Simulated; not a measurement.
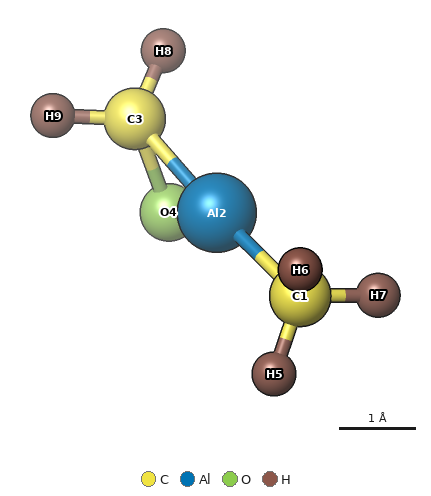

**Figure 1.** The starting structure (ball-and-stick view, seen at a tilt; atoms are numbered from 1 in the order of the input). Sticks mark near contacts.

**C2H5AlO (charge −1): geometry relaxation**

C2H5AlO, charge −1, multiplicity 2, computed with wB97X-V/def2-SVP, UKS.

The geometry comes from this level: PBE0-D4/def2-TZVP. Figures and captions count atoms from 1; the log counts them from 0 in places.

**Input**
```yaml
basis:
  gaussian: {orbitals: def2-SVP}
crystal:
  periodic: [false, false, false]
  atoms:
    - symbol: C
      position_ang: [-0.670900, 1.320200, -1.081500]
    - symbol: Al
      position_ang: [0.051300, -0.076700, 0.044200]
    - symbol: C
      position_ang: [0.678700, -1.280200, 1.349300]
    - symbol: O
      position_ang: [0.789300, -1.609500, -0.097900]
    - symbol: H
      position_ang: [0.039700, 1.575000, -1.872100]
    - symbol: H
      position_ang: [-0.900200, 2.226000, -0.517500]
    - symbol: H
      position_ang: [-1.591200, 0.976800, -1.562100]
    - symbol: H
      position_ang: [0.038500, -1.980500, 1.887700]
    - symbol: H
      position_ang: [1.653200, -1.197400, 1.832800]
total_charge: -1
magnetization: {spin_polarized: true, initial_magnetization: 1}
hamiltonian: {xc: {name: wB97X-V}}
relax: {}
```

Run on 1 thread of Arm Neoverse V1, 112 GiB of memory available, shared host.

Launch command:
```bash
dft run molecule.yaml --threads 1 --pin off --max-ram 3480MiB --events-out events.jsonl --progress --plain --runs-dir runs
```

**Log**
```
The last accepted step is kept in runs//last_step.txt (removed where the run ends without a failure and the disk answers)
Functional definition: wB97X-V
  name "wB97X-V"
  parameter omega = 0.3/bohr
  parameter cx = 0.167
  parameter cx1 = 0.603
  parameter cx2 = 1.194
  parameter css0 = 0.556
  parameter css1 = -0.257
  parameter cos0 = 1.219
  parameter cos1 = -1.850
  parameter b = 6.0
  parameter c = 0.01
  exchange = spin_sum(e_x_unif_sr(omega)*poly(b97_u_x, 1 - cx, cx1, cx2)) + cx*exact_x_sr(omega) + exact_x_lr(omega)
  correlation = spin_sum(e_c_pw_same_spin*poly(b97_u_same, css0, css1))
      + integral(e_c_pw_opposite_spin*poly(b97_u_opposite, cos0, cos1)) + vv10(b, c)
906 factors; integrals over basis functions are off by at most 3.2e-4 eV
293 factors; integrals over basis functions are off by at most 4.0e-7 eV
mean field evaluation 1: about -10787.4088 eV, gradient 2.0e1 eV
mean field evaluation 2: about -10788.4190 eV, gradient 1.7e1 eV
mean field evaluation 4: about -10789.5864 eV, gradient 1.5e0 eV
mean field evaluation 8: about -10789.6289 eV, gradient 2.2e-1 eV
mean field evaluation 16: about -10789.6344 eV, gradient 1.5e-2 eV
mean field evaluation 32: about -10789.6358 eV, gradient 4.0e-5 eV
mean field -10789.63582393 eV, -396.5118030516 hartree, gradient 2.2e-7 eV, S^2 0.754555; 2 other end points of the search recorded, 0 dependent functions left out
the calculation of the forces begins
reference -10789.63582465 eV, -396.5118030781 hartree; 20, 19 occupied and 65, 66 virtual orbitals, 906 factors
relax step   1: F+E_penalty+E_count = -10789.63582393 eV  Δ(F+E_penalty+E_count) = +0.000e0 eV  max|allowed force component| = 2.528e0 eV/Å  Δτ_max = 0.0000 Å  (182 SCF iters, accepted)
these checks for a lower state are left out or cut short: starts, cluster_reference, orbital_swaps, neighbouring_geometries, increment
906 factors; integrals over basis functions are off by at most 3.3e-4 eV
293 factors; integrals over basis functions are off by at most 4.1e-7 eV
mean field -10790.34795102 eV, -396.5379732394 hartree, gradient 2.8e-5 eV, S^2 0.753350; 0 other end points of the search recorded, 0 dependent functions left out
[... from here on the field's lines of each further geometry are left out, up to the last ...]
relax step   2: F+E_penalty+E_count = -10790.34795102 eV  Δ(F+E_penalty+E_count) = -7.121e-1 eV  max|allowed force component| = 2.078e0 eV/Å  Δτ_max = 0.1947 Å  (48 SCF iters, accepted)
relax step   3: F+E_penalty+E_count = -10790.73199503 eV  Δ(F+E_penalty+E_count) = -3.840e-1 eV  max|allowed force component| = 1.082e0 eV/Å  Δτ_max = 0.1938 Å  (39 SCF iters, accepted)
relax step   4: F+E_penalty+E_count = -10790.88308387 eV  Δ(F+E_penalty+E_count) = -1.511e-1 eV  max|allowed force component| = 1.057e0 eV/Å  Δτ_max = 0.1576 Å  (38 SCF iters, accepted)
relax step   5: F+E_penalty+E_count = -10791.10703215 eV  Δ(F+E_penalty+E_count) = -2.239e-1 eV  max|allowed force component| = 5.705e-1 eV/Å  Δτ_max = 0.1986 Å  (38 SCF iters, accepted)
relax step   6: F+E_penalty+E_count = -10791.20790667 eV  Δ(F+E_penalty+E_count) = -1.009e-1 eV  max|allowed force component| = 2.583e-1 eV/Å  Δτ_max = 0.1996 Å  (38 SCF iters, accepted)
relax step   7: F+E_penalty+E_count = -10791.26009487 eV  Δ(F+E_penalty+E_count) = -5.219e-2 eV  max|allowed force component| = 2.113e-1 eV/Å  Δτ_max = 0.1939 Å  (36 SCF iters, accepted)
relax step   8: F+E_penalty+E_count = -10791.27406756 eV  Δ(F+E_penalty+E_count) = -1.397e-2 eV  max|allowed force component| = 1.608e-1 eV/Å  Δτ_max = 0.1232 Å  (36 SCF iters, accepted)
relax step   9: F+E_penalty+E_count = -10791.27682048 eV  Δ(F+E_penalty+E_count) = -2.753e-3 eV  max|allowed force component| = 3.698e-2 eV/Å  Δτ_max = 0.0477 Å  (35 SCF iters, accepted)
relax step  10: F+E_penalty+E_count = -10791.27710640 eV  Δ(F+E_penalty+E_count) = -2.859e-4 eV  max|allowed force component| = 1.112e-2 eV/Å  Δτ_max = 0.0205 Å  (35 SCF iters, accepted)
relax step  11: F+E_penalty+E_count = -10791.27710423 eV  Δ(F+E_penalty+E_count) = +2.173e-6 eV  max|allowed force component| = 5.616e-2 eV/Å  Δτ_max = 0.0149 Å  (35 SCF iters, rejected (line search))
relax step  12: F+E_penalty+E_count = -10791.27719273 eV  Δ(F+E_penalty+E_count) = -8.633e-5 eV  max|allowed force component| = 5.008e-3 eV/Å  Δτ_max = 0.0072 Å  (31 SCF iters, accepted)
relax step  13: F+E_penalty+E_count = -10791.27731687 eV  Δ(F+E_penalty+E_count) = -1.241e-4 eV  max|allowed force component| = 1.972e-2 eV/Å  Δτ_max = 0.0240 Å  (34 SCF iters, accepted)
relax step  14: F+E_penalty+E_count = -10791.27735387 eV  Δ(F+E_penalty+E_count) = -3.699e-5 eV  max|allowed force component| = 1.055e-2 eV/Å  Δτ_max = 0.0124 Å  (33 SCF iters, accepted)
the calculation of the forces begins
reference -10791.27735987 eV, -396.5721283846 hartree; 20, 19 occupied and 65, 66 virtual orbitals, 906 factors
relax step  15: F+E_penalty+E_count = -10791.27736089 eV  Δ(F+E_penalty+E_count) = -7.023e-6 eV  max|allowed force component| = 1.957e-3 eV/Å  Δτ_max = 0.0035 Å  (32 SCF iters, accepted)
906 factors; integrals over basis functions are off by at most 4.6e-4 eV
293 factors; integrals over basis functions are off by at most 4.3e-7 eV
mean field evaluation 160: about -10791.2774 eV, gradient 2.6e-4 eV
```

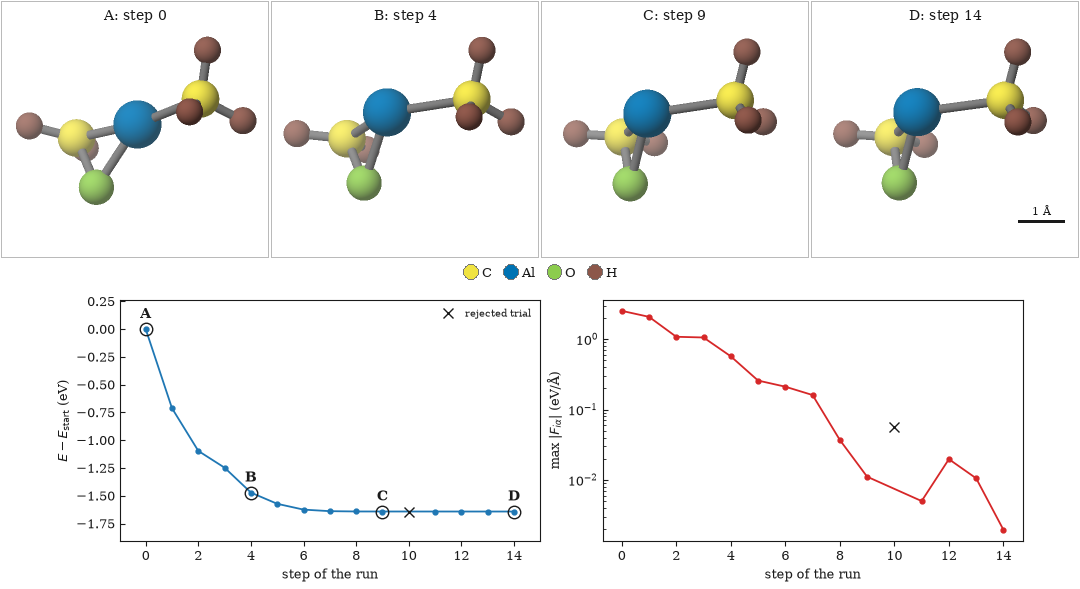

**Figure 2.** Frames of the relaxation (ball-and-stick view, seen at a tilt) above the curves, on which the letters mark them (the first geometry is step 0 here and step 1 in the log).

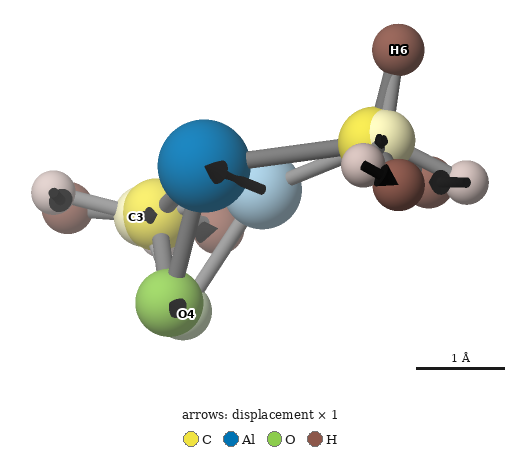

**Figure 3.** Start (faint) and end (solid) with the displacements as black arrows, at true length (ball-and-stick view, seen at a tilt). The two geometries are laid on each other by the best rigid fit. The largest move after the best rigid fit is that of Al2, 0.97 Å. Largest moves by element: Al 0.97 Å, H 0.77 Å, O 0.30 Å, C 0.19 Å. Among the contacts that change: C1–Al2 1.934 → 2.025 Å, Al2–O4 1.707 → 1.797 Å, Al2–C3 1.883 → 1.961 Å, C3–O4 1.488 → 1.447 Å. Among the angles that change: C1–Al2–C3 171.7° → 120.7°, C1–Al2–O4 139.6° → 115.3°, C3–Al2–O4 48.7° → 45.0°. Over 14 geometry steps the energy falls by 1.642 eV. Largest force component: 2.5 eV/Å at the start, 0.002 eV/Å at the end. The line search rejected the trial step at point 10 (counted from 0) and went back. (Atoms are counted from 1 in the order of the input.)

```
mean field -10791.27736089 eV, -396.5721284221 hartree, gradient 1.4e-5 eV, S^2 0.751971; 1 other end points of the search recorded, 0 dependent functions left out
the calculation of the forces begins
reference -10791.27735987 eV, -396.5721283846 hartree; 20, 19 occupied and 65, 66 virtual orbitals, 906 factors
Total energy: -10791.27735987 eV, -396.5721283846 hartree
Atom 0 at    -0.616650     1.218421    -0.978806 Å, force    -0.000362    -0.000076    -0.001957 eV/Å
Atom 1 at     0.907756     0.378370     0.056965 Å, force    -0.000622    -0.001680     0.000860 eV/Å
Atom 2 at     0.596316    -1.178335     1.208214 Å, force     0.000675    -0.000555     0.001389 eV/Å
Atom 3 at     1.080244    -1.399758    -0.137451 Å, force    -0.000544     0.001524    -0.001371 eV/Å
Atom 4 at    -0.353759     1.414855    -2.036126 Å, force    -0.000586    -0.000535     0.001459 eV/Å
Atom 5 at    -0.946036     2.180954    -0.542506 Å, force     0.000390    -0.000727     0.000258 eV/Å
Atom 6 at    -1.482422     0.527088    -0.970893 Å, force     0.001195     0.000907    -0.000075 eV/Å
Atom 7 at    -0.396481    -1.649995     1.391240 Å, force     0.000556     0.000442    -0.000269 eV/Å
Atom 8 at     1.299432    -1.537900     1.992264 Å, force    -0.000701     0.000699    -0.000295 eV/Å
Dipole moment:    -0.340366     0.130416    -0.099098 e Å
```

**Trajectory as extended XYZ (Å, eV, eV/Å), 15 frames, from step=1 to step=15**
```
9
Properties=species:S:1:pos:R:3:forces:R:3 step=1 energy=-10789.63582
C    -0.6709    1.3202   -1.0815   -0.5510  -0.1377  -0.8248
Al    0.0513   -0.0767    0.0442    0.3126   2.5284   0.7971
C     0.6787   -1.2802    1.3493   -0.0060  -0.9927   0.0883
O     0.7893   -1.6095   -0.0979    0.2860  -1.1187  -0.0398
H     0.0397    1.5750   -1.8721    0.4501   0.1656  -0.4549
H    -0.9002    2.2260   -0.5175    0.0009   0.2317   0.3840
H    -1.5912    0.9768   -1.5621   -0.7713  -0.0903  -0.4736
H     0.0385   -1.9805    1.8877   -0.2436  -0.6024   0.2756
H     1.6532   -1.1974    1.8328    0.5224   0.0160   0.2479
9
Properties=species:S:1:pos:R:3:forces:R:3 step=2 energy=-10790.34795
C    -0.6981    1.3254   -1.1275   -1.0779  -0.6176  -0.3229
Al    0.1650    0.0565    0.1293    1.8150   2.0782   0.3643
C     0.6897   -1.3158    1.3827   -0.8599  -0.7528  -0.4666
O     0.7595   -1.5643   -0.0821    0.1102  -0.6972   0.3735
H     0.0190    1.5841   -1.9290    0.0315  -0.0705   0.1214
H    -0.9145    2.2339   -0.5461   -0.0081   0.1353  -0.0154
H    -1.6405    0.9695   -1.5952   -0.1708   0.1958  -0.2387
H     0.0277   -2.0451    1.8826    0.0369  -0.2671   0.1196
H     1.6805   -1.2904    1.8682    0.1232  -0.0042   0.0648
9
Properties=species:S:1:pos:R:3:forces:R:3 step=3 energy=-10790.73200
C    -0.7268    1.3244   -1.1613   -0.5675  -0.5653   0.1553
Al    0.3062    0.1774    0.1841    1.0821   0.4206  -0.0911
C     0.6941   -1.3450    1.4046   -0.8400  -0.2703  -0.8659
O     0.7398   -1.5367   -0.0716    0.1928   0.1801   0.8188
H    -0.0045    1.5903   -1.9701   -0.2598  -0.0858   0.2889
H    -0.9287    2.2343   -0.5619   -0.0810   0.0886  -0.2986
H    -1.6880    0.9603   -1.6181    0.4053   0.2054   0.1228
H     0.0029   -2.0867    1.8751    0.2296   0.1725   0.0133
H     1.6934   -1.3644    1.9021   -0.1615  -0.1459  -0.1436
9
Properties=species:S:1:pos:R:3:forces:R:3 step=4 energy=-10790.88308
C    -0.7322    1.3178   -1.1498   -0.2849  -0.4024   0.2364
Al    0.4319    0.2676    0.2141    0.5593  -0.2416  -0.2131
C     0.6835   -1.3456    1.4026   -0.4889  -0.0722  -1.0529
O     0.8117   -1.4719   -0.0773    0.1106   0.3625   1.0574
H    -0.0635    1.5526   -2.0205   -0.3485  -0.1155   0.4050
H    -0.9272    2.2701   -0.6077   -0.1090  -0.0633  -0.3472
H    -1.7107    0.8985   -1.5327    0.6271   0.2578   0.2230
H    -0.0660   -2.0828    1.8032    0.3322   0.3394  -0.0633
H     1.6609   -1.4527    1.9509   -0.3980  -0.0646  -0.2454
9
Properties=species:S:1:pos:R:3:forces:R:3 step=5 energy=-10791.10703
C    -0.7129    1.3004   -1.0785   -0.0747  -0.1977  -0.0447
Al    0.6064    0.2711    0.1195    0.2132   0.2225   0.1215
C     0.6569   -1.3028    1.3512   -0.0675   0.1341  -0.5705
O     0.9044   -1.4726   -0.0901    0.0063  -0.1751   0.5191
H    -0.1328    1.5409   -2.0020   -0.1702  -0.0272   0.2324
H    -0.9843    2.2751   -0.6147    0.0432  -0.1853  -0.0863
H    -1.6542    0.7981   -1.4102    0.2252   0.0660   0.1637
H    -0.1601   -1.9644    1.7254    0.0324   0.1365  -0.1134
H     1.5650   -1.4921    1.9825   -0.2080   0.0262  -0.2218
9
Properties=species:S:1:pos:R:3:forces:R:3 step=6 energy=-10791.20791
C    -0.6901    1.2658   -1.0512    0.1234  -0.2106   0.1485
Al    0.7336    0.2903    0.0625    0.0325   0.1289   0.0949
C     0.6452   -1.2581    1.3016   -0.1502   0.1778  -0.2583
O     0.9835   -1.4734   -0.0971   -0.0427  -0.1426   0.1620
H    -0.2031    1.5443   -2.0062   -0.0676   0.0252  -0.0169
H    -0.9816    2.2133   -0.5563   -0.0043  -0.0332  -0.0193
H    -1.6148    0.7037   -1.2977    0.0706  -0.0217   0.0739
H    -0.2621   -1.8246    1.6259    0.1087   0.0737  -0.0998
H     1.4778   -1.5075    2.0014   -0.0703   0.0023  -0.0851
9
Properties=species:S:1:pos:R:3:forces:R:3 step=7 energy=-10791.26009
C    -0.6482    1.2299   -1.0146    0.0451  -0.0865  -0.1322
Al    0.8566    0.3204    0.0222   -0.0934   0.0360   0.0608
C     0.6210   -1.2023    1.2513   -0.0999  -0.0320   0.1089
O     1.0254   -1.4601   -0.1130   -0.0229  -0.0726  -0.0437
H    -0.2784    1.5413   -2.0175   -0.1237  -0.0815   0.1380
H    -0.9812    2.1562   -0.5077   -0.0009  -0.0066   0.0290
H    -1.5435    0.5835   -1.1632    0.2045   0.0769   0.0407
H    -0.3501   -1.6955    1.5232    0.2113   0.1172  -0.0987
H     1.3868   -1.5197    2.0022   -0.1202   0.0492  -0.1027
9
Properties=species:S:1:pos:R:3:forces:R:3 step=8 energy=-10791.27407
C    -0.6215    1.2133   -0.9925   -0.0422   0.0141  -0.1608
Al    0.9063    0.3464    0.0189   -0.0573  -0.0453   0.0411
C     0.6023   -1.1762    1.2217   -0.0068  -0.0315   0.0873
O     1.0469   -1.4389   -0.1294   -0.0064  -0.0079  -0.0205
H    -0.3286    1.5027   -2.0252   -0.0588  -0.0604   0.1225
H    -0.9659    2.1398   -0.4930   -0.0014  -0.0069   0.0113
H    -1.4925    0.5256   -1.0673    0.1367   0.0611   0.0229
H    -0.3875   -1.6413    1.4533    0.0874   0.0582  -0.0510
H     1.3289   -1.5176    1.9963   -0.0510   0.0187  -0.0528
9
Properties=species:S:1:pos:R:3:forces:R:3 step=9 energy=-10791.27682
C    -0.6140    1.2147   -0.9883   -0.0324   0.0096  -0.0369
Al    0.9120    0.3577    0.0302    0.0074  -0.0095  -0.0001
C     0.5984   -1.1725    1.2155    0.0088  -0.0176   0.0145
O     1.0542   -1.4264   -0.1345   -0.0093   0.0100  -0.0021
H    -0.3464    1.4777   -2.0310   -0.0045  -0.0222   0.0370
H    -0.9628    2.1464   -0.5019   -0.0006  -0.0062  -0.0012
H    -1.4706    0.5113   -1.0274    0.0319   0.0204   0.0047
H    -0.3961   -1.6289    1.4285    0.0137   0.0082  -0.0120
H     1.3136   -1.5264    1.9919   -0.0151   0.0073  -0.0038
9
Properties=species:S:1:pos:R:3:forces:R:3 step=10 energy=-10791.27711
C    -0.6134    1.2146   -0.9840    0.0006   0.0054   0.0102
Al    0.9162    0.3631    0.0339   -0.0047   0.0011   0.0004
C     0.5968   -1.1714    1.2111    0.0025   0.0033  -0.0068
O     1.0612   -1.4199   -0.1371    0.0042   0.0039   0.0006
H    -0.3505    1.4591   -2.0307    0.0012   0.0035  -0.0111
H    -0.9596    2.1525   -0.5082    0.0019  -0.0003  -0.0066
H    -1.4678    0.5099   -1.0071   -0.0042  -0.0046   0.0022
H    -0.3992   -1.6275    1.4129   -0.0088  -0.0017   0.0044
H     1.3048   -1.5268    1.9920    0.0073  -0.0104   0.0068
9
Properties=species:S:1:pos:R:3:forces:R:3 step=11 energy=-10791.27710 accepted=F
C    -0.6148    1.2165   -0.9838    0.0089  -0.0071   0.0155
Al    0.9115    0.3672    0.0414    0.0048  -0.0423  -0.0103
C     0.5968   -1.1745    1.2108    0.0104  -0.0021  -0.0096
O     1.0680   -1.4171   -0.1357   -0.0030   0.0562  -0.0010
H    -0.3524    1.4481   -2.0331    0.0108   0.0030  -0.0240
H    -0.9543    2.1614   -0.5189   -0.0045   0.0194   0.0071
H    -1.4740    0.5183   -0.9987   -0.0153  -0.0172   0.0022
H    -0.3965   -1.6378    1.4079   -0.0204  -0.0033   0.0062
H     1.3041   -1.5284    1.9930    0.0085  -0.0066   0.0139
9
Properties=species:S:1:pos:R:3:forces:R:3 step=12 energy=-10791.27719
C    -0.6138    1.2156   -0.9838   -0.0022  -0.0005   0.0050
Al    0.9143    0.3659    0.0383    0.0037   0.0010  -0.0018
C     0.5974   -1.1728    1.2113    0.0013  -0.0007  -0.0016
O     1.0630   -1.4164   -0.1373   -0.0015   0.0034   0.0032
H    -0.3508    1.4537   -2.0323    0.0007  -0.0020  -0.0004
H    -0.9588    2.1567   -0.5139    0.0001   0.0014  -0.0036
H    -1.4689    0.5115   -1.0024   -0.0011   0.0015  -0.0005
H    -0.3990   -1.6294    1.4114   -0.0002  -0.0029  -0.0003
H     1.3051   -1.5312    1.9916   -0.0007  -0.0012   0.0000
9
Properties=species:S:1:pos:R:3:forces:R:3 step=13 energy=-10791.27732
C    -0.6154    1.2176   -0.9811    0.0013   0.0003   0.0022
Al    0.9105    0.3741    0.0501    0.0044  -0.0156  -0.0042
C     0.5971   -1.1761    1.2095   -0.0012  -0.0037  -0.0019
O     1.0734   -1.4067   -0.1374   -0.0036   0.0197   0.0032
H    -0.3532    1.4306   -2.0354   -0.0001  -0.0031   0.0059
H    -0.9516    2.1717   -0.5313    0.0004  -0.0026  -0.0026
H    -1.4761    0.5200   -0.9827   -0.0015   0.0026  -0.0016
H    -0.3978   -1.6408    1.3993    0.0012  -0.0010  -0.0003
H     1.3015   -1.5366    1.9920   -0.0009   0.0034  -0.0006
9
Properties=species:S:1:pos:R:3:forces:R:3 step=14 energy=-10791.27735
C    -0.6163    1.2183   -0.9794    0.0012   0.0008   0.0014
Al    0.9083    0.3778    0.0560    0.0020  -0.0096  -0.0028
C     0.5967   -1.1780    1.2085   -0.0027  -0.0008  -0.0019
O     1.0785   -1.4012   -0.1377   -0.0016   0.0105   0.0033
H    -0.3538    1.4182   -2.0362    0.0002  -0.0016   0.0033
H    -0.9475    2.1790   -0.5403    0.0002  -0.0018  -0.0010
H    -1.4806    0.5252   -0.9732   -0.0009   0.0010  -0.0009
H    -0.3968   -1.6476    1.3931    0.0014  -0.0003  -0.0004
H     1.2999   -1.5382    1.9921    0.0004   0.0016  -0.0009
9
Properties=species:S:1:pos:R:3:forces:R:3 step=15 energy=-10791.27736
C    -0.6167    1.2184   -0.9788   -0.0004  -0.0001  -0.0020
Al    0.9078    0.3784    0.0570   -0.0006  -0.0017   0.0009
C     0.5963   -1.1783    1.2082    0.0007  -0.0006   0.0014
O     1.0802   -1.3998   -0.1375   -0.0005   0.0015  -0.0014
H    -0.3538    1.4149   -2.0361   -0.0006  -0.0005   0.0015
H    -0.9460    2.1810   -0.5425    0.0004  -0.0007   0.0003
H    -1.4824    0.5271   -0.9709    0.0012   0.0009  -0.0001
H    -0.3965   -1.6500    1.3912    0.0006   0.0004  -0.0003
H     1.2994   -1.5379    1.9923   -0.0007   0.0007  -0.0003
```

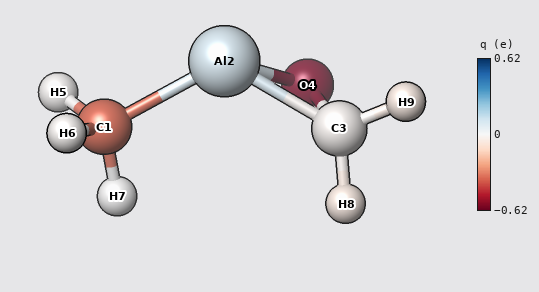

**Figure 4.** Mulliken charges, as the colour of each atom (ball-and-stick view, seen at a tilt; atoms are numbered from 1 in the order of the input). By element: C −0.35 to −0.02, Al +0.09, O −0.59 and H −0.06 to 0.00 e.

**Results in brief**

```tsv
quantity	value
outcome	converged
total energy	−396.572128 hartree
basis functions	85
largest force	0.002 eV/Å
⟨S²⟩	0.752
SCF solution under orbital rotations	stable
wall time	5.4 min
peak memory	0.36 GiB
```
